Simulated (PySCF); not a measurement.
Run report: C4H12F4O2Zr, excited-state calculation

C4H12F4O2Zr (trans-Zr(OMe2)2F4), computed with TDDFT CAM-B3LYP/def2-SVPD, vertical, gas phase, core orbitals frozen in the response (PySCF 2.14.0).

The geometry comes from this level: PBE0-D3(BJ)/def2-SVP. It belongs to a series of runs on one base structure; here: trans, OMe2.

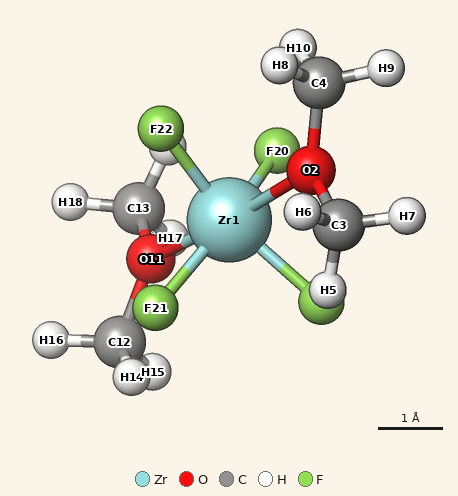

Fig. 1: The input geometry (ball-and-stick view, seen at an oblique angle; atoms are numbered from 1 in the order of the input). Sticks mark near contacts. Bond lengths as drawn: C–H 1.09 to 1.10 Å, C–O 1.42 Å, F–Zr 1.95 Å and O–Zr 2.29 to 2.30 Å.

Summary:

```json
{"quantity": "outcome", "value": "converged"}
{"quantity": "total energy", "value": "−756.106419 hartree"}
{"quantity": "HOMO", "value": "−10.41 eV"}
{"quantity": "LUMO", "value": "0.85 eV"}
{"quantity": "dipole moment", "value": "0.60 D"}
{"quantity": "mean polarisability", "value": "98.36 a.u."}
{"quantity": "lowest singlet excitation", "value": "7.94 eV"}
{"quantity": "hardware", "value": "2 CPU threads, shared host"}
{"quantity": "wall time", "value": "3.1 min (CPU time 6.6 min)"}
{"quantity": "peak memory", "value": "3 GiB"}
```

Notes:

Spin–orbit coupling is left out, which matters for the heavy atoms.

Input file:
```
{"job": {"kind": "uv", "xc": "CAM-B3LYP", "basis": "def2-SVPD", "ip": false, "nstates": 10}, "charge": 0, "multiplicity": 1}
Zr    -0.065807    -0.046252     0.003099
O     -0.449562    -0.210051     2.256336
C     -1.435827    -1.092024     2.769578
C      0.013202     0.763806     3.176778
H     -1.714006    -1.769966     1.954379
H     -2.306650    -0.509288     3.111367
H     -1.018646    -1.677860     3.604175
H     -0.809929     1.428625     3.482481
H      0.438360     0.258226     4.058472
H      0.787983     1.354564     2.676839
O      0.505671     0.202541    -2.211190
C     -0.170946    -0.475831    -3.254722
C      1.667308     0.865401    -2.689996
H     -1.046297    -0.963872    -2.814880
H      0.507823    -1.215329    -3.709625
H     -0.503080     0.248558    -4.015502
H      2.344919     0.139709    -3.168281
H      1.375227     1.638885    -3.418392
H      2.173736     1.311030    -1.828797
F      1.865935     0.208401     0.071638
F     -1.778201    -0.288986    -0.903416
F     -0.475107     1.787986     0.512049
F     -0.048826    -1.968611     0.315850
```

The first line tells a small driver script what to run in PySCF; the rest is the geometry in Å.

Run as:
```bash
OMP_NUM_THREADS=2 python <driver script> task.json out
```

The program's output:
```
coarse grid: 90152 points
cycle   1  E = -755.7471073970  dE = -5.711e+00  |g| = 1.276e+00  |ddm| = 8.274e+00
cycle   2  E = -755.7543433146  dE = -7.236e-03  |g| = 1.462e+00  |ddm| = 3.879e+00
cycle   3  E = -756.0973578466  dE = -3.430e-01  |g| = 2.077e-01  |ddm| = 1.228e+00
cycle   4  E = -756.1059213058  dE = -8.563e-03  |g| = 6.111e-02  |ddm| = 4.205e-01
cycle   5  E = -756.1066574671  dE = -7.362e-04  |g| = 2.321e-02  |ddm| = 1.056e-01
cycle   6  E = -756.1067518759  dE = -9.441e-05  |g| = 5.416e-03  |ddm| = 2.376e-02
cycle   7  E = -756.1067589155  dE = -7.040e-06  |g| = 1.289e-03  |ddm| = 7.752e-03
final grid: 192536 points
cycle   8  E = -756.1064184025  dE = -7.108e-07  |g| = 1.384e-03  |ddm| = 1.128e-02
cycle   9  E = -756.1064182998  dE =  1.028e-07  |g| = 1.669e-03  |ddm| = 3.315e-03
cycle  10  E = -756.1064188105  dE = -5.108e-07  |g| = 2.307e-04  |ddm| = 1.546e-03
cycle  11  E = -756.1064188209  dE = -1.032e-08  |g| = 2.962e-05  |ddm| = 2.954e-04
cycle  12  E = -756.1064188214  dE = -5.375e-10  |g| = 1.932e-05  |ddm| = 9.694e-05
```

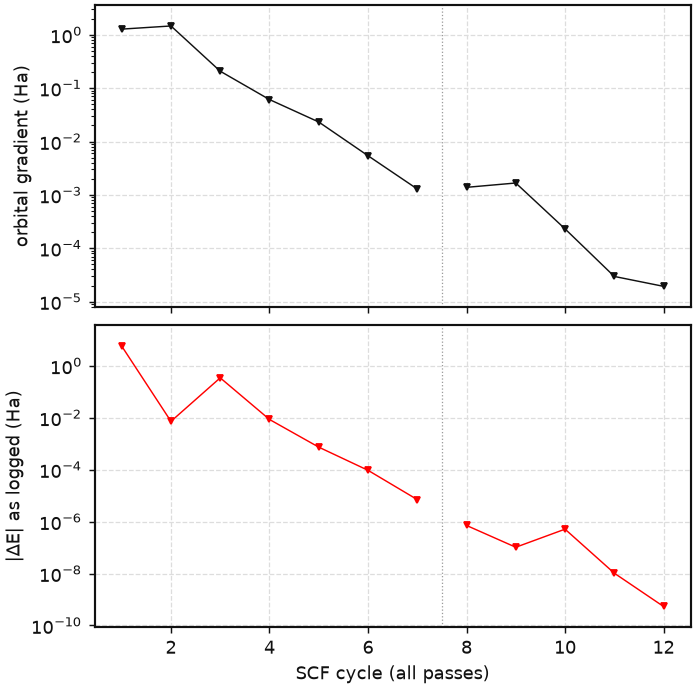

Fig. 2: Convergence of the self-consistent field: orbital gradient and size of the energy change against the SCF cycle. The dotted line marks the change from a coarse to the final integration grid. The first 7 cycles use a coarse grid, the final grid takes over at cycle 8, and the field converges after 12 cycles in all.

```
converged SCF energy = -756.1064188214

Static polarisability (au): isotropic 98.363, principal 87.255 98.070 109.763

Singlet excitations
state   eV       nm        f      main configurations
  1   7.9356    156.2   0.02294   H->L+1 0.62, H->L 0.29
  2   8.1453    152.2   0.00730   H-1->L+1 0.69, H-1->L 0.08
  3   8.2163    150.9   0.01607   H->L 0.32, H->L+2 0.26, H->L+1 0.11
  4   8.2721    149.9   0.05292   H-1->L 0.40, H-1->L+2 0.12, H-1->L+3 0.11
  5   8.2991    149.4   0.00111   H-2->L+1 0.59, H-2->L 0.14
  6   8.3412    148.6   0.01281   H->L+3 0.77
  7   8.4150    147.3   0.07066   H-1->L+3 0.64, H-1->L+2 0.09, H-2->L+3 0.08
  8   8.5063    145.8   0.01887   H-2->L+3 0.66, H-1->L+3 0.09
  9   8.5506    145.0   0.00254   H-3->L+1 0.38, H-3->L 0.13, H-4->L+1 0.08
 10   8.6129    144.0   0.00127   H-4->L+1 0.48, H-4->L+3 0.19, H-3->L+1 0.08

Triplet excitations (Tamm-Dancoff, eV): 7.7895 7.9241 7.9600 8.0106
```

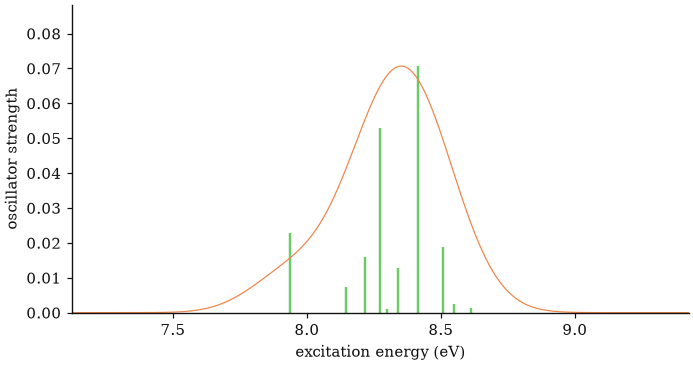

Fig. 3: Computed excitations as sticks (degenerate states added up, dark ones marked on the axis), with a Gaussian envelope of 0.35 eV full width at half maximum, scaled to the tallest. Of the 10 states the lowest lies at 7.94 eV (f = 0.023); the strongest line is at 8.41 eV, or 147 nm (f = 0.071).

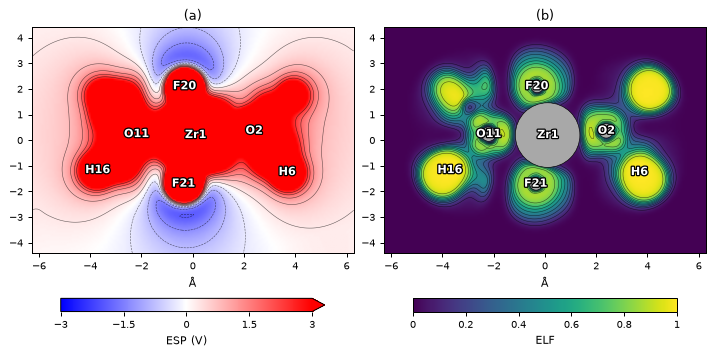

Fig. 4: (a) electrostatic potential; (b) ELF on the plane of atoms O11, Zr1 and F21. Grey discs, where drawn, cover atomic cores. Atoms in the plane: Zr, O, H and F. Zr–F (1.95 Å): the ELF is about 0.20 at the midpoint. Zr–O (2.29 Å): the ELF is about 0.10 at the midpoint.

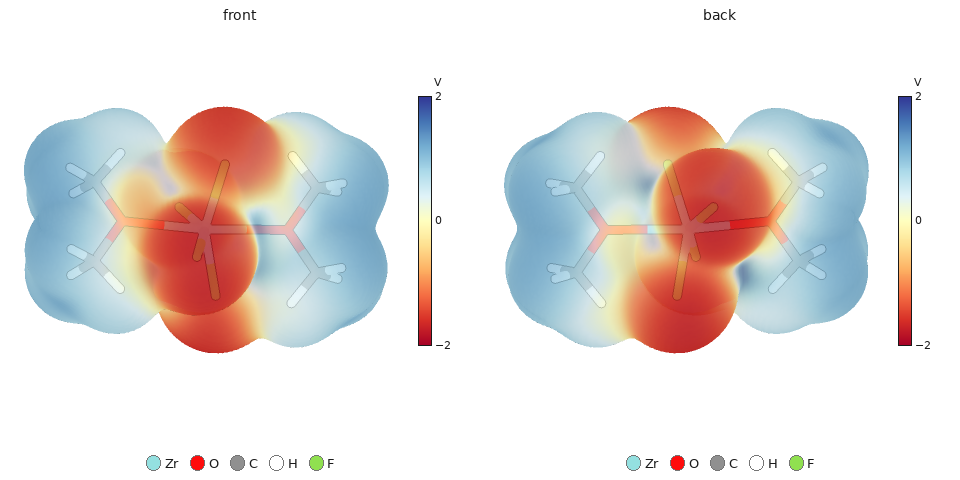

Fig. 5: The electrostatic potential painted on the density surface at 0.002 e/bohr³, seen at a tilt and from behind; red is negative and blue positive. Its dipole moment is 0.60 D.

Hardware: 2 threads of Intel Xeon Platinum 8259CL. The machine was shared with other jobs.
